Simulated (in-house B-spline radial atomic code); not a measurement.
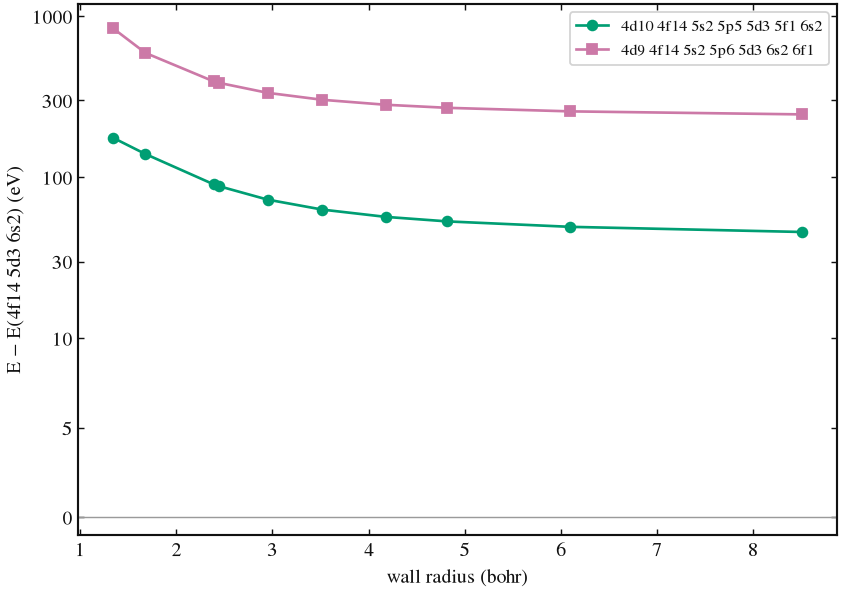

The neutral tantalum atom in the configuration [Xe] 4f14 5d3 6s2. It is put inside a hard spherical wall of varying radius. Method: non-relativistic LDA (Slater, VWN5), spherical fractional occupations, point nucleus, hard spherical wall, basis-set limit; computed with an in-house B-spline radial code. The runs are spin-unpolarised. The plot shows the energy of other fillings against the starting one at the same radius, on a scale that is linear within ±10 eV and logarithmic beyond.

**Does confinement change the order of these fillings?**

Against 4f14 5d3 6s2: 4d10 4f14 5s2 5p5 5d3 5f1 6s2 lies 45.8 eV above it at 8.51 bohr and never crosses it, ending at 176.4 eV at 1.34 bohr; 4d9 4f14 5s2 5p6 5d3 6s2 6f1 lies 245.9 eV above it at 8.51 bohr and never crosses it, ending at 845.0 eV at 1.34 bohr. At the tightest wall the lowest of the fillings run is 4f14 5d3 6s2; others weren't tried.

Cost: 30 timed runs behind this needed 0.03 to 0.08 s of wall time each (median 0.04 s), on one thread (processor not recorded).
